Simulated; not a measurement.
# Geometry relaxation, with input and output: CdO2 (part 1 of 2)

The run: geometry relaxation of CdO2 (6 atoms in the cell). Method and program: DFT PBE, scalar-relativistic, plane waves, PAW, no spin polarisation.

The structure was made by a generator, so it may or may not be a known phase. Figures and captions count atoms from 1; the log counts them from 0 in places.

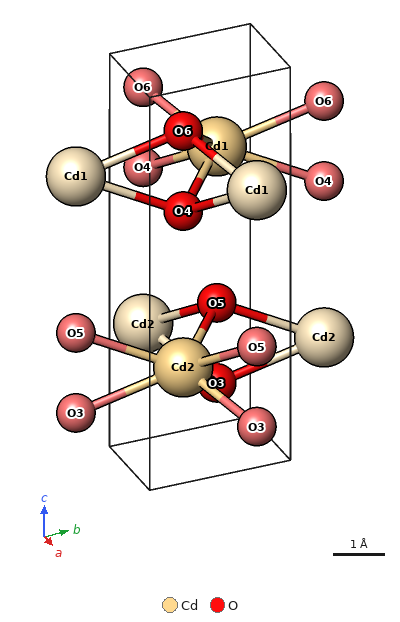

Fig. 1: The structure as given in the input (ball-and-stick view of the cell of the calculation, seen slightly off an axis; neighbours outside the cell are drawn fainter; atoms are numbered from 1 in the order of the input).

### The input
```yaml
crystal:
  lattice:
    - [3.7363375295, 0.0, 0.0]
    - [-1.8681687648, 3.2357632177, 0.0]
    - [0.0, 0.0, 7.9463168911]
  atoms:
    - { symbol: Cd, position: [0.3333333333, 0.6666666667, 0.75] }
    - { symbol: Cd, position: [0.6666666667, 0.3333333333, 0.25] }
    - { symbol: O, position: [0.3333333333, 0.6666666667, 0.1481400694] }
    - { symbol: O, position: [0.6666666667, 0.3333333333, 0.6481400694] }
    - { symbol: O, position: [0.3333333333, 0.6666666667, 0.3518599306] }
    - { symbol: O, position: [0.6666666667, 0.3333333333, 0.8518599306] }
basis:
  ecutwfc: 420
kpoints:
  mp_grid: { grid: [12, 12, 6] }
hamiltonian:
  xc: pbe
scf:
  occupations: { method: gaussian, width: 0.02 }
output:
  forces: true
  stress: true
  eigenvalues: true
  write_density: true
  write_potential: true
  elf: true
  volumetric_format: npy
relax:
  adjacent_minimum: "off"
  f_tol: 0.01
  max_steps: 80
  cell: { stress_tol: 0.05 }
```

Command:
```bash
dft run input.yaml --threads 1 --pin off --max-ram 2560MiB --backend cpu --events-out ev --progress --plain --runs-dir out
```

### Log
```
Engine: dft, x86_64-unknown-linux-gnu
Pseudopotentials: kind: paw
Pseudopotential: Cd, paw, valence charge 20, recommended cutoff 420 eV (normal), Cd.paw
Pseudopotential: O, paw, valence charge 6, recommended cutoff 420 eV (normal), O.paw
Functional definition: PBE
  parameter kappa = 0.804
  parameter beta = 0.06672455060314922
  exchange = pbe_x(kappa = kappa, mu = beta*pi^2/3)
  correlation = pbe_c(beta = beta)
Crystal: 6 atoms, lattice volume = 96.070 Å³
Basis set: ecut = 420 eV, 1887 PW (Γ), exchange–correlation on 50×50×108 points (8 copies of the dense FFT grid, shifted against one another)
Bands: 39, of which v1, the nominal top of the filled ones, is band 32 counted from 1 (31 counted from 0)
Symmetry: 24 space group operations
Space group: P63/mmc (ITA 194), of the structure as read, at distance tolerance 4.6e-5 Å
k-points: 76 of 864
Non-local potential: Cd, projectors of the file, l = 0: 3, l = 1: 2, l = 2: 2, l = 3: 1
Non-local potential: O, projectors of the file, l = 0: 2, l = 1: 2, l = 2: 1
PAW form: soft (Blöchl's): semilocal exchange-correlation on the pseudo side does not see the compensation charge
PAW one-centre angular grid: Cd, 590 points (default); XC on 64 Gauss nodes
PAW one-centre angular grid: O, 110 points (default); XC on 64 Gauss nodes
Initial density: superposition of atomic densities (neutral atoms: chi_scale 0, normalization atom), corrected by the library's trained network
Initial wavefunctions: pseudopotential atomic-orbital guess
Functional: x = pbe(κ = 0.804, μ = 0.2195149727645171), c = pbe(β = 0.06672455060314922)
SCF iter   1: F=—  HF=-18769.693075 eV  |F-HF|=—  |Δ(HF+E_count)|=         —  Δρ=9.93e-3  dr2=9.29e-2  ethr=1.77e-3  ⟨swp⟩=6.0  Hψ=10814  notcnv=0
preconditioner: auto → Resta (q_TF=auto, 2.550 Å⁻¹)  ε∞=5.6  [insulator: Δε(μ)=0.632 eV  Ē_g=12.219 eV  σ=0.020 eV  W_gap=1.00  n_scr=36 (ndim 8)  ℏωp=26.2 eV  f_vac=0.186  D(μ)=0.00/eV (n_scr^D=0)  ε∞_Penn≈5.6]
SCF iter   2: F=—  HF=-18769.672763 eV  |F-HF|=—  |Δ(HF+E_count)|=   2.03e-2  Δρ=3.37e-3  dr2=8.34e-3  ethr=1.45e-4  ⟨swp⟩=2.0  Hψ=4582  notcnv=0  defer=202
SCF iter   3: F=—  HF=-18769.673055 eV  |F-HF|=—  |Δ(HF+E_count)|=   2.93e-4  Δρ=1.66e-3  dr2=2.70e-3  ethr=1.30e-5  ⟨swp⟩=2.0  Hψ=3002  notcnv=0  defer=202
SCF iter   4: F=—  HF=-18769.673552 eV  |F-HF|=—  |Δ(HF+E_count)|=   4.96e-4  Δρ=3.19e-4  dr2=1.51e-4  ethr=4.21e-6  ⟨swp⟩=2.0  Hψ=3871  notcnv=0  defer=202
SCF iter   5: F=—  HF=-18769.673690 eV  |F-HF|=—  |Δ(HF+E_count)|=   1.38e-4  Δρ=1.53e-4  dr2=2.15e-5  ethr=2.36e-7  ⟨swp⟩=2.1  Hψ=4354  notcnv=0  defer=202
SCF iter   6: F=—  HF=-18769.673808 eV  |F-HF|=—  |Δ(HF+E_count)|=   1.18e-4  Δρ=4.51e-5  dr2=2.60e-6  ethr=3.36e-8  ⟨swp⟩=2.0  Hψ=4936  notcnv=0  defer=202
SCF iter   7: F=-18769.673812 eV  HF=-18769.673812 eV  |F-HF|=1.07e-7  |Δ(HF+E_count)|=   4.18e-6  Δρ=1.09e-5  dr2=9.04e-8  ethr=1.56e-10  ⟨swp⟩=10.1  Hψ=20530  notcnv=0
SCF 1 converged in 7 iterations: F = -18769.673812 eV  dr2 = 9.04e-8
  greatest PAW one-centre occupation: 1.000 electrons in one spin orbital (limit 2), on the Cd atom at site 1 (counted from 0), in its partial waves of l = 1
relax step   1: F+E_penalty+E_count = -18769.67381190 eV  Δ(F+E_penalty+E_count) = +0.000e0 eV  max|allowed force component| = 1.783e-2 eV/Å  Δτ_max = 0.0000 Å  P = +0.104 GPa  Ω = 96.070 Å³  (7 SCF iters, dr2 threshold 1.00e-7 eV, accepted)
Crystal: 6 atoms, lattice volume = 96.664 Å³
Initial density: handed on by an earlier stage of this run
Initial wavefunctions: those handed on with the density
iter 1 solved again at ethr=1.85e-6 eV; its pass at ethr=3.10e-3 eV (dr2=1.18e-3 eV) is discarded
SCF iter   1: F=—  HF=-18769.672381 eV  |F-HF|=—  |Δ(HF+E_count)|=         —  Δρ=2.34e-3  dr2=1.11e-3  ethr=1.85e-6  ⟨swp⟩=2.0  Hψ=13275  notcnv=0
preconditioner: auto → Resta (q_TF=auto, 2.547 Å⁻¹)  ε∞=5.6  [insulator: Δε(μ)=0.507 eV  Ē_g=12.214 eV  σ=0.020 eV  W_gap=1.00  n_scr=36 (ndim 8)  ℏωp=26.2 eV  f_vac=0.200  D(μ)=0.00/eV (n_scr^D=0)  ε∞_Penn≈5.6]
SCF iter   2: F=—  HF=-18769.672285 eV  |F-HF|=—  |Δ(HF+E_count)|=   9.65e-5  Δρ=1.09e-3  dr2=2.11e-4  ethr=1.74e-6  ⟨swp⟩=2.0  Hψ=3926  notcnv=0
SCF iter   3: F=—  HF=-18769.672467 eV  |F-HF|=—  |Δ(HF+E_count)|=   1.82e-4  Δρ=1.74e-4  dr2=9.92e-6  ethr=3.30e-7  ⟨swp⟩=2.3  Hψ=4289  notcnv=0
SCF iter   4: F=—  HF=-18769.672471 eV  |F-HF|=—  |Δ(HF+E_count)|=   4.19e-6  Δρ=4.68e-5  dr2=1.49e-6  ethr=1.55e-8  ⟨swp⟩=2.7  Hψ=4460  notcnv=0
SCF iter   5: F=-18769.672472 eV  HF=-18769.672472 eV  |F-HF|=1.67e-7  |Δ(HF+E_count)|=   5.83e-7  Δρ=1.18e-5  dr2=8.22e-8  ethr=4.96e-10  ⟨swp⟩=9.0  Hψ=19282  notcnv=0
SCF 2 converged in 5 iterations: F = -18769.672472 eV  dr2 = 8.22e-8
relax step   2: F+E_penalty+E_count = -18769.67247199 eV  Δ(F+E_penalty+E_count) = +1.340e-3 eV  max|allowed force component| = 8.062e-3 eV/Å  Δτ_max = 0.0049 Å  P = +0.011 GPa  Ω = 96.664 Å³  energy of the carried Pulay correction = -2.123e-3 eV  (5 SCF iters, dr2 threshold 3.17e-7 eV, accepted)
Crystal: 6 atoms, lattice volume = 97.100 Å³
Basis set: ecut = 420 eV, 1923 PW (Γ), exchange–correlation on 50×50×108 points (8 copies of the dense FFT grid, shifted against one another)
iter 1 solved again at ethr=2.95e-6 eV; its pass at ethr=3.10e-3 eV (dr2=1.89e-3 eV) is discarded
SCF iter   1: F=—  HF=-18769.670803 eV  |F-HF|=—  |Δ(HF+E_count)|=         —  Δρ=3.06e-3  dr2=1.76e-3  ethr=2.95e-6  ⟨swp⟩=2.0  Hψ=14500  notcnv=0
preconditioner: auto → Resta (q_TF=auto, 2.545 Å⁻¹)  ε∞=5.6  [insulator: Δε(μ)=0.535 eV  Ē_g=12.219 eV  σ=0.020 eV  W_gap=1.00  n_scr=36 (ndim 8)  ℏωp=26.1 eV  f_vac=0.209  D(μ)=0.00/eV (n_scr^D=0)  ε∞_Penn≈5.6]
SCF iter   2: F=—  HF=-18769.670691 eV  |F-HF|=—  |Δ(HF+E_count)|=   1.12e-4  Δρ=1.42e-3  dr2=3.44e-4  ethr=2.76e-6  ⟨swp⟩=1.0  Hψ=2965  notcnv=0
SCF iter   3: F=—  HF=-18769.670765 eV  |F-HF|=—  |Δ(HF+E_count)|=   7.35e-5  Δρ=1.93e-4  dr2=1.04e-5  ethr=5.37e-7  ⟨swp⟩=2.2  Hψ=3739  notcnv=0
SCF iter   4: F=—  HF=-18769.671000 eV  |F-HF|=—  |Δ(HF+E_count)|=   2.36e-4  Δρ=5.06e-5  dr2=2.03e-6  ethr=1.63e-8  ⟨swp⟩=2.0  Hψ=4784  notcnv=0
SCF iter   5: F=—  HF=-18769.671000 eV  |F-HF|=—  |Δ(HF+E_count)|=   1.13e-7  Δρ=1.55e-5  dr2=1.43e-7  ethr=3.17e-9  ⟨swp⟩=2.1  Hψ=4384  notcnv=0
SCF iter   6: F=-18769.671001 eV  HF=-18769.671001 eV  |F-HF|=8.84e-9  |Δ(HF+E_count)|=   2.19e-7  Δρ=2.44e-6  dr2=5.79e-9  ethr=1.22e-10  ⟨swp⟩=8.3  Hψ=17555  notcnv=0
SCF 3 converged in 6 iterations: F = -18769.671001 eV  dr2 = 5.79e-9
relax step   3: F+E_penalty+E_count = -18769.67100062 eV  Δ(F+E_penalty+E_count) = +1.471e-3 eV  max|allowed force component| = 1.184e-2 eV/Å  Δτ_max = 0.0064 Å  P = +0.247 GPa  Ω = 97.100 Å³  energy of the carried Pulay correction = -3.672e-3 eV  (6 SCF iters, dr2 threshold 7.83e-8 eV, accepted)
Crystal: 6 atoms, lattice volume = 97.311 Å³
iter 1 solved again at ethr=1.68e-7 eV; its pass at ethr=3.10e-3 eV (dr2=1.07e-4 eV) is discarded
SCF iter   1: F=—  HF=-18769.670314 eV  |F-HF|=—  |Δ(HF+E_count)|=         —  Δρ=3.28e-4  dr2=8.14e-5  ethr=1.68e-7  ⟨swp⟩=2.0  Hψ=12730  notcnv=0
preconditioner: auto → Resta (q_TF=auto, 2.544 Å⁻¹)  ε∞=5.6  [insulator: Δε(μ)=0.526 eV  Ē_g=12.204 eV  σ=0.020 eV  W_gap=1.00  n_scr=36 (ndim 8)  ℏωp=26.1 eV  f_vac=0.207  D(μ)=0.00/eV (n_scr^D=0)  ε∞_Penn≈5.6]
SCF iter   2: F=—  HF=-18769.670506 eV  |F-HF|=—  |Δ(HF+E_count)|=   1.93e-4  Δρ=1.69e-4  dr2=1.85e-5  ethr=1.27e-7  ⟨swp⟩=2.8  Hψ=5071  notcnv=0
SCF iter   3: F=—  HF=-18769.670502 eV  |F-HF|=—  |Δ(HF+E_count)|=   4.41e-6  Δρ=4.78e-5  dr2=3.00e-6  ethr=2.88e-8  ⟨swp⟩=2.5  Hψ=4749  notcnv=0
SCF iter   4: F=-18769.670502 eV  HF=-18769.670502 eV  |F-HF|=1.25e-7  |Δ(HF+E_count)|=   4.18e-7  Δρ=1.43e-5  dr2=2.55e-7  ethr=4.32e-10  ⟨swp⟩=6.1  Hψ=18528  notcnv=0
SCF 4 converged in 4 iterations: F = -18769.670502 eV  dr2 = 2.55e-7
relax step   4: F+E_penalty+E_count = -18769.67050173 eV  Δ(F+E_penalty+E_count) = +4.989e-4 eV  max|allowed force component| = 1.780e-3 eV/Å  Δτ_max = 0.0004 Å  P = -0.015 GPa  Ω = 97.311 Å³  energy of the carried Pulay correction = -4.421e-3 eV  (4 SCF iters, dr2 threshold 2.76e-7 eV, accepted)
Initial wavefunctions: pseudopotential atomic-orbital guess (no wavefunctions were taken with the density)
iter 1 solved again at ethr=1.36e-7 eV; its pass at ethr=3.10e-3 eV (dr2=8.72e-5 eV) is discarded
SCF iter   1: F=—  HF=-18769.673699 eV  |F-HF|=—  |Δ(HF+E_count)|=         —  Δρ=1.31e-4  dr2=1.86e-6  ethr=1.36e-7  ⟨swp⟩=3.0  Hψ=18612  notcnv=0
preconditioner: auto → Resta (q_TF=auto, 2.544 Å⁻¹)  ε∞=5.6  [insulator: Δε(μ)=0.522 eV  Ē_g=12.206 eV  σ=0.020 eV  W_gap=1.00  n_scr=36 (ndim 8)  ℏωp=26.1 eV  f_vac=0.207  D(μ)=0.00/eV (n_scr^D=0)  ε∞_Penn≈5.6]
SCF iter   2: F=—  HF=-18769.674077 eV  |F-HF|=—  |Δ(HF+E_count)|=   3.79e-4  Δρ=6.50e-5  dr2=6.11e-7  ethr=2.90e-9  ⟨swp⟩=2.0  Hψ=4788  notcnv=0
SCF iter   3: F=—  HF=-18769.674126 eV  |F-HF|=—  |Δ(HF+E_count)|=   4.86e-5  Δρ=1.53e-5  dr2=6.02e-8  ethr=9.54e-10  ⟨swp⟩=2.2  Hψ=3891  notcnv=0
SCF iter   4: F=—  HF=-18769.674127 eV  |F-HF|=—  |Δ(HF+E_count)|=   1.29e-6  Δρ=2.58e-6  dr2=9.15e-9  ethr=9.40e-11  ⟨swp⟩=2.1  Hψ=4781  notcnv=0
SCF iter   5: F=—  HF=-18769.674127 eV  |F-HF|=—  |Δ(HF+E_count)|=   6.34e-8  Δρ=1.13e-6  dr2=8.80e-10  ethr=1.43e-11  ⟨swp⟩=2.0  Hψ=4535  notcnv=0
SCF iter   6: F=—  HF=-18769.674127 eV  |F-HF|=—  |Δ(HF+E_count)|=   1.18e-9  Δρ=4.64e-7  dr2=9.32e-11  ethr=1.37e-12  ⟨swp⟩=2.0  Hψ=4825  notcnv=0
SCF iter   7: F=-18769.674127 eV  HF=-18769.674127 eV  |F-HF|=2.55e-11  |Δ(HF+E_count)|=  8.33e-10  Δρ=1.01e-7  dr2=9.06e-12  ethr=1.00e-12  ⟨swp⟩=5.6  Hψ=11709  notcnv=0
SCF 5 converged in 7 iterations: F = -18769.674127 eV  dr2 = 9.06e-12
relax step   5: F+E_penalty+E_count = -18769.67412707 eV  Δ(F+E_penalty+E_count) = -3.625e-3 eV  max|allowed force component| = 2.616e-3 eV/Å  Δτ_max = 0.0000 Å  P = +0.049 GPa  Ω = 97.311 Å³  stress off target by 7.86e-2 GPa  SCF on the basis re-selected at this cell (its energy is not comparable with the rows above)  (7 SCF iters)
basis re-selected at this cell: Δ(F+E_penalty+E_count) = -3.625e-3 eV, ΔP = +0.064 GPa vs the last step (what re-selecting the basis moved, of the pressure what is left beyond the Pulay correction that the steps carried, after the strain that the cell walked since its last selection, with what the two solves' SCF thresholds leave and, on support functions, any second-order correction that the steps lacked; it is no measure of the basis error at this ecutwfc). This SCF's stress stands 7.86e-2 GPa from its target on what of the cell is left free (relax.cell.stress_tol is 5.00e-2 GPa) and its largest allowed force component is 2.62e-3 eV/Å (relax.f_tol is 1.00e-2 eV/Å): not within both, so this SCF does not close the relaxation
Crystal: 6 atoms, lattice volume = 97.232 Å³
iter 1 solved again at ethr=1.07e-7 eV; its pass at ethr=3.10e-3 eV (dr2=6.82e-5 eV) is discarded
SCF iter   1: F=—  HF=-18769.674076 eV  |F-HF|=—  |Δ(HF+E_count)|=         —  Δρ=5.83e-4  dr2=6.19e-5  ethr=1.07e-7  ⟨swp⟩=2.0  Hψ=12734  notcnv=0
preconditioner: auto → Resta (q_TF=auto, 2.545 Å⁻¹)  ε∞=5.6  [insulator: Δε(μ)=0.516 eV  Ē_g=12.206 eV  σ=0.020 eV  W_gap=1.00  n_scr=36 (ndim 8)  ℏωp=26.1 eV  f_vac=0.202  D(μ)=0.00/eV (n_scr^D=0)  ε∞_Penn≈5.6]
SCF iter   2: F=—  HF=-18769.674275 eV  |F-HF|=—  |Δ(HF+E_count)|=   1.99e-4  Δρ=2.73e-4  dr2=1.19e-5  ethr=9.68e-8  ⟨swp⟩=2.2  Hψ=3725  notcnv=0
SCF iter   3: F=—  HF=-18769.674286 eV  |F-HF|=—  |Δ(HF+E_count)|=   1.08e-5  Δρ=3.88e-5  dr2=4.18e-7  ethr=1.87e-8  ⟨swp⟩=2.4  Hψ=3953  notcnv=0
SCF iter   4: F=—  HF=-18769.674286 eV  |F-HF|=—  |Δ(HF+E_count)|=   2.23e-7  Δρ=1.05e-5  dr2=8.09e-8  ethr=6.54e-10  ⟨swp⟩=2.0  Hψ=4788  notcnv=0
SCF iter   5: F=-18769.674286 eV  HF=-18769.674286 eV  |F-HF|=6.21e-9  |Δ(HF+E_count)|=   3.97e-9  Δρ=2.81e-6  dr2=4.75e-9  ethr=2.41e-11  ⟨swp⟩=5.1  Hψ=16535  notcnv=0
SCF 6 converged in 5 iterations: F = -18769.674286 eV  dr2 = 4.75e-9
relax step   6: F+E_penalty+E_count = -18769.67428607 eV  Δ(F+E_penalty+E_count) = -1.590e-4 eV  max|allowed force component| = 4.391e-4 eV/Å  Δτ_max = 0.0012 Å  P = -0.002 GPa  Ω = 97.232 Å³  energy of the carried Pulay correction = +1.290e-4 eV  (5 SCF iters, dr2 threshold 1.54e-8 eV, accepted)
iter 1 solved again at ethr=1.22e-7 eV; its pass at ethr=3.10e-3 eV (dr2=7.84e-5 eV) is discarded
SCF iter   1: F=—  HF=-18769.673739 eV  |F-HF|=—  |Δ(HF+E_count)|=         —  Δρ=6.05e-5  dr2=9.55e-8  ethr=1.22e-7  ⟨swp⟩=3.0  Hψ=18676  notcnv=0
preconditioner: auto → Resta (q_TF=auto, 2.545 Å⁻¹)  ε∞=5.6  [insulator: Δε(μ)=0.516 eV  Ē_g=12.205 eV  σ=0.020 eV  W_gap=1.00  n_scr=36 (ndim 8)  ℏωp=26.1 eV  f_vac=0.203  D(μ)=0.00/eV (n_scr^D=0)  ε∞_Penn≈5.6]
SCF iter   2: F=—  HF=-18769.674087 eV  |F-HF|=—  |Δ(HF+E_count)|=   3.48e-4  Δρ=3.07e-5  dr2=2.44e-8  ethr=1.49e-10  ⟨swp⟩=3.1  Hψ=5401  notcnv=0
SCF iter   3: F=—  HF=-18769.674130 eV  |F-HF|=—  |Δ(HF+E_count)|=   4.29e-5  Δρ=5.07e-6  dr2=1.50e-9  ethr=3.81e-11  ⟨swp⟩=2.0  Hψ=4713  notcnv=0
SCF iter   4: F=—  HF=-18769.674131 eV  |F-HF|=—  |Δ(HF+E_count)|=   1.18e-6  Δρ=6.03e-7  dr2=2.74e-10  ethr=2.34e-12  ⟨swp⟩=2.0  Hψ=4679  notcnv=0
SCF iter   5: F=—  HF=-18769.674131 eV  |F-HF|=—  |Δ(HF+E_count)|=   1.64e-9  Δρ=2.80e-7  dr2=7.13e-11  ethr=1.00e-12  ⟨swp⟩=6.0  Hψ=12214  notcnv=0
SCF iter   6: F=-18769.674131 eV  HF=-18769.674131 eV  |F-HF|=1.82e-11  |Δ(HF+E_count)|=  1.31e-10  Δρ=8.55e-8  dr2=6.04e-12  ethr=1.00e-12  ⟨swp⟩=5.6  Hψ=11602  notcnv=0
SCF 7 converged in 6 iterations: F = -18769.674131 eV  dr2 = 6.04e-12
relax step   7: F+E_penalty+E_count = -18769.67413132 eV  Δ(F+E_penalty+E_count) = +1.548e-4 eV  max|allowed force component| = 3.827e-4 eV/Å  Δτ_max = 0.0000 Å  P = -0.003 GPa  Ω = 97.232 Å³  stress off target by 1.15e-2 GPa  SCF on the basis re-selected at this cell (its energy is not comparable with the rows above)  (6 SCF iters)
```

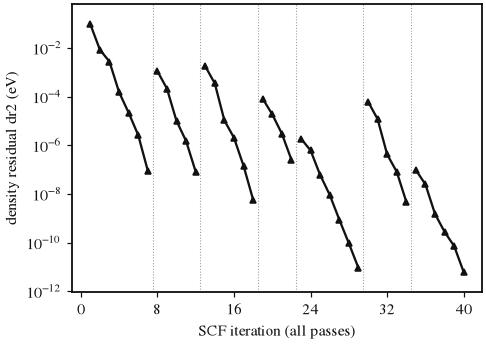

Fig. 2: Convergence of the self-consistent field: density residual dr2 against the SCF iteration. The dotted lines part the SCF passes of the relaxation: geometry steps, rejected trials and re-solves on a re-selected basis. The 7 passes take 4 to 7 iterations each, 40 in all.

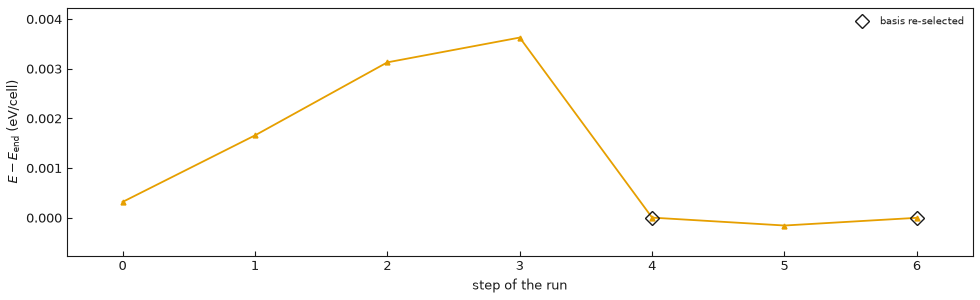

Fig. 3: Progress of the relaxation, step by step (the first geometry is step 0 here and step 1 in the log).

Run time: the PBE cell relaxation behind this (6 atoms in its input) took 2.2 min on one thread of AMD EPYC (Zen 3), with a peak memory of 0.52 GiB. The host was shared with other jobs. The program was a development build.
